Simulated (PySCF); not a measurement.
Run report: CH₅BO₂SZn, geometry relaxation

The run: geometry relaxation of CH₅BO₂SZn, SMILES [CH3][Zn][S]B(O)O. Method and program: PBE0-D3(BJ)/def2-SVP geometry optimisation, gas phase (PySCF 2.14.0).

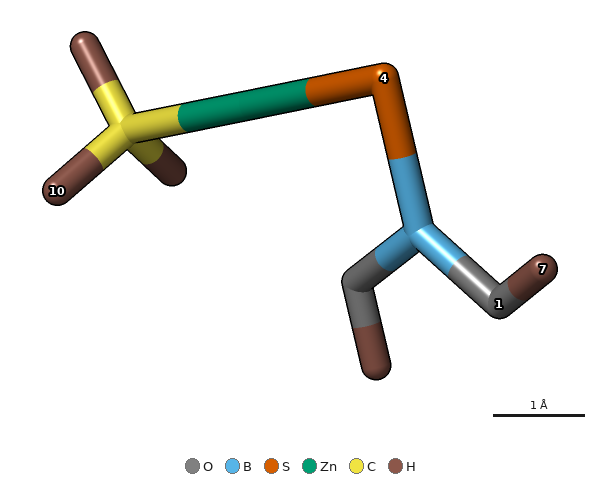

Figure 1. The starting structure (stick view, seen at a tilt; atoms are numbered from 1 in the order of the input). Sticks mark near contacts. Bond lengths as drawn: B–O 1.35 to 1.39 Å, B–S 1.78 Å, C–H 1.08 Å, C–Zn 2.02 Å, H–O 0.96 Å and S–Zn 2.32 Å.

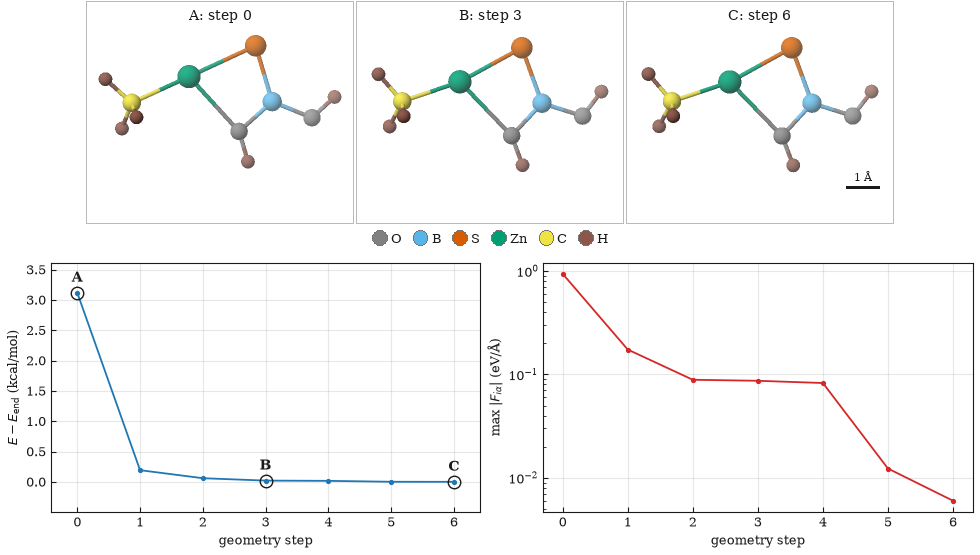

Figure 2. Frames of the relaxation (ball-and-stick view, seen at a tilt) above the curves, on which the letters mark them (steps are counted from 0).

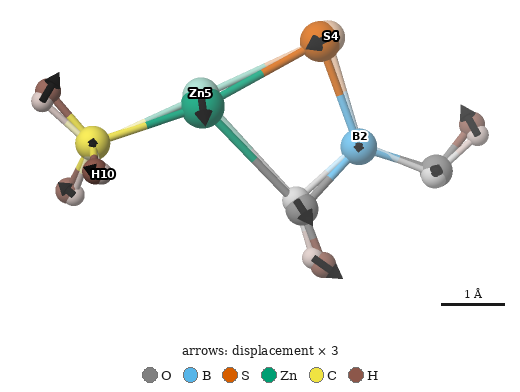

Figure 3. Start (faint) and end (solid) with the displacements as black arrows, magnified 3 times (ball-and-stick view, seen at a tilt). The two geometries are laid on each other by the best rigid fit. The largest moves after the best rigid fit, 0.20 Å, are those of H7 and H8. Largest moves by element: H 0.20 Å, Zn 0.18 Å, O 0.17 Å, S 0.15 Å, B 0.05 Å, C 0.05 Å. Distances before and after: S4–Zn5 2.323 → 2.241 Å, Zn5–C6 2.023 → 1.943 Å, O3–Zn5 2.305 → 2.337 Å, B2–S4 1.781 → 1.807 Å. Among the angles that change: O3–Zn5–C6 110.1° → 117.4°, S4–Zn5–C6 177.0° → 170.0°, B2–O1–H7 117.2° → 112.6°. The energy falls by 3.12 kcal/mol in 6 geometry steps. Largest force component: 0.94 eV/Å at the start, 0.006 eV/Å at the end. (Atoms are counted from 1 in the order of the input.)

The input that produced these results follows, with the program's output.

**Input**
```
{"job": {"xc": "PBE0", "basis": "def2-SVP", "d3": "d3bj", "grid": 2, "kind": "geom"}, "charge": 0, "multiplicity": 1}
O     -2.851852    -1.365526     0.004122
B     -1.595608    -0.969845     0.287908
O     -0.947492    -0.159733    -0.636422
S     -0.621637    -1.351736     1.729213
Zn     0.945470    -0.003164     0.669777
C      2.280106     1.250401    -0.190200
H     -3.290395    -1.920612     0.647098
H     -1.471844     0.045516    -1.416908
H      2.413441     0.969858    -1.227991
H      1.891407     2.261586    -0.159705
H      3.248404     1.243254     0.293108
```

The first line tells a small driver script what to run in PySCF; the rest is the geometry in Å.

Run as:
```bash
OMP_NUM_THREADS=1 python <driver script> task.json out
```

**Output**
```
step   0  E = -2393.01596225  max force = 0.018277
step   1  E = -2393.02062438  max force = 0.003386
step   2  E = -2393.02083521  max force = 0.001727
step   3  E = -2393.02089831  max force = 0.001687
step   4  E = -2393.02090492  max force = 0.001606
step   5  E = -2393.02092897  max force = 0.000238
step   6  E = -2393.02093052  max force = 0.000116
optimisation converged
```

**Trajectory as extended XYZ (Å, eV, eV/Å), 7 frames, from step=0 to step=6**
```
11
Properties=species:S:1:pos:R:3:forces:R:3 step=0 energy=-65117.28110
O    -2.8519   -1.3655    0.0041   -0.4088   0.1266  -0.5464
B    -1.5956   -0.9698    0.2879    0.1712   0.0511   0.0343
O    -0.9475   -0.1597   -0.6364   -0.0539   0.0870  -0.2229
S    -0.6216   -1.3517    1.7292    0.8050   0.1547   0.3543
Zn    0.9455   -0.0032    0.6698   -0.0291   0.2573  -0.2486
C     2.2801    1.2504   -0.1902   -0.8396  -0.9399   0.7312
H    -3.2904   -1.9206    0.6471    0.0900  -0.1112   0.2662
H    -1.4718    0.0455   -1.4169   -0.0452   0.0623  -0.1284
H     2.4134    0.9699   -1.2280    0.0393  -0.2026  -0.6011
H     1.8914    2.2616   -0.1597   -0.2703   0.5586   0.0396
H     3.2484    1.2432    0.2931    0.5415  -0.0439   0.3218
11
Properties=species:S:1:pos:R:3:forces:R:3 step=1 energy=-65117.40796
O    -2.8438   -1.3947    0.0141   -0.0699  -0.0079  -0.0541
B    -1.5867   -0.9464    0.2606   -0.0938  -0.0178  -0.0496
O    -1.0189   -0.1199   -0.7096   -0.0096  -0.0137   0.0197
S    -0.5479   -1.2808    1.6936    0.1068   0.0793  -0.0217
Zn    0.8643    0.0804    0.5743    0.0931  -0.0375   0.0703
C     2.2798    1.2130   -0.1432   -0.1741  -0.0114  -0.0350
H    -3.2016   -1.9587    0.7055    0.0703   0.0133   0.0321
H    -1.5845    0.0513   -1.4721    0.0050   0.0055   0.0055
H     2.4620    0.9427   -1.1946    0.0428  -0.0078  -0.0334
H     1.9443    2.2615   -0.1281    0.0284   0.0536   0.0022
H     3.2331    1.1515    0.3995    0.0009  -0.0554   0.0641
11
Properties=species:S:1:pos:R:3:forces:R:3 step=2 energy=-65117.41370
O    -2.8559   -1.4187    0.0229   -0.0218  -0.0005  -0.0334
B    -1.6044   -0.9448    0.2490    0.0196   0.0734  -0.0714
O    -1.0569   -0.1110   -0.7258   -0.0033  -0.0402   0.0608
S    -0.5460   -1.2566    1.6769    0.0708   0.0437  -0.0227
Zn    0.8727    0.0940    0.5643   -0.0412  -0.0728   0.0647
C     2.2940    1.2165   -0.1406   -0.0888   0.0360  -0.0729
H    -3.1785   -1.9840    0.7302    0.0151  -0.0101   0.0271
H    -1.6308    0.0531   -1.4835   -0.0051  -0.0066   0.0064
H     2.4969    0.9425   -1.1885    0.0300   0.0094   0.0080
H     1.9749    2.2714   -0.1296    0.0331   0.0008  -0.0003
H     3.2340    1.1377    0.4246   -0.0084  -0.0330   0.0337
11
Properties=species:S:1:pos:R:3:forces:R:3 step=3 energy=-65117.41542
O    -2.8529   -1.4308    0.0244    0.0268   0.0326  -0.0296
B    -1.6081   -0.9362    0.2449    0.0592   0.0070   0.0375
O    -1.0624   -0.0963   -0.7221   -0.0868  -0.0241  -0.0236
S    -0.5445   -1.2416    1.6729   -0.0085  -0.0347   0.0406
Zn    0.8649    0.0969    0.5599   -0.0083   0.0002   0.0115
C     2.2849    1.2141   -0.1471    0.0095   0.0320  -0.0422
H    -3.1500   -2.0005    0.7399   -0.0178  -0.0109   0.0033
H    -1.6352    0.0654   -1.4809    0.0003   0.0066  -0.0193
H     2.5068    0.9368   -1.1906    0.0089   0.0100   0.0224
H     1.9844    2.2747   -0.1387    0.0173  -0.0214   0.0013
H     3.2124    1.1176    0.4375   -0.0005   0.0026  -0.0019
11
Properties=species:S:1:pos:R:3:forces:R:3 step=4 energy=-65117.41560
O    -2.8511   -1.4340    0.0256   -0.0157  -0.0507   0.0826
B    -1.6083   -0.9355    0.2484    0.0152   0.0428  -0.0804
O    -1.0836   -0.0964   -0.7290    0.0624   0.0184   0.0368
S    -0.5373   -1.2361    1.6740   -0.0421  -0.0197  -0.0085
Zn    0.8683    0.1012    0.5593   -0.0043   0.0288  -0.0275
C     2.2910    1.2177   -0.1484    0.0137   0.0004  -0.0093
H    -3.1462   -2.0064    0.7401   -0.0291  -0.0064  -0.0134
H    -1.6661    0.0545   -1.4830   -0.0003  -0.0122   0.0128
H     2.5210    0.9404   -1.1897   -0.0008   0.0008   0.0084
H     1.9985    2.2799   -0.1403   -0.0007  -0.0081   0.0026
H     3.2138    1.1149    0.4430    0.0018   0.0059  -0.0041
11
Properties=species:S:1:pos:R:3:forces:R:3 step=5 energy=-65117.41625
O    -2.8540   -1.4354    0.0298    0.0019  -0.0061   0.0123
B    -1.6095   -0.9376    0.2474    0.0050   0.0083  -0.0067
O    -1.0787   -0.0979   -0.7267   -0.0001  -0.0028   0.0085
S    -0.5402   -1.2394    1.6726    0.0025  -0.0042   0.0007
Zn    0.8673    0.1020    0.5572   -0.0049   0.0090  -0.0065
C     2.2923    1.2189   -0.1493   -0.0079  -0.0067  -0.0034
H    -3.1531   -2.0071    0.7433    0.0021   0.0058  -0.0084
H    -1.6581    0.0552   -1.4825   -0.0004  -0.0032   0.0009
H     2.5203    0.9422   -1.1908    0.0029  -0.0013  -0.0017
H     1.9971    2.2800   -0.1409   -0.0005   0.0035   0.0008
H     3.2168    1.1192    0.4397   -0.0008  -0.0023   0.0034
11
Properties=species:S:1:pos:R:3:forces:R:3 step=6 energy=-65117.41629
O    -2.8525   -1.4364    0.0316    0.0028   0.0008   0.0012
B    -1.6085   -0.9374    0.2490   -0.0008  -0.0021   0.0055
O    -1.0788   -0.0968   -0.7247   -0.0015   0.0016  -0.0014
S    -0.5385   -1.2389    1.6735    0.0024  -0.0048   0.0035
Zn    0.8660    0.1035    0.5557   -0.0055   0.0060  -0.0043
C     2.2907    1.2191   -0.1515    0.0012  -0.0015  -0.0023
H    -3.1508   -2.0089    0.7446    0.0003   0.0004  -0.0007
H    -1.6583    0.0551   -1.4807    0.0000  -0.0010  -0.0012
H     2.5199    0.9415   -1.1926    0.0014   0.0001   0.0001
H     1.9964    2.2806   -0.1437    0.0005   0.0004  -0.0007
H     3.2143    1.1187    0.4389   -0.0008   0.0001   0.0004
```

**Summary**

```tsv
quantity	value
outcome	converged
total energy	−2393.020931 hartree
dipole moment	1.93 D
point group	C1
hardware	1 CPU thread, shared host
wall time	1.8 min
peak memory	0.64 GiB
```

Hardware used: one thread of Arm Neoverse N1. The machine was shared with other jobs.
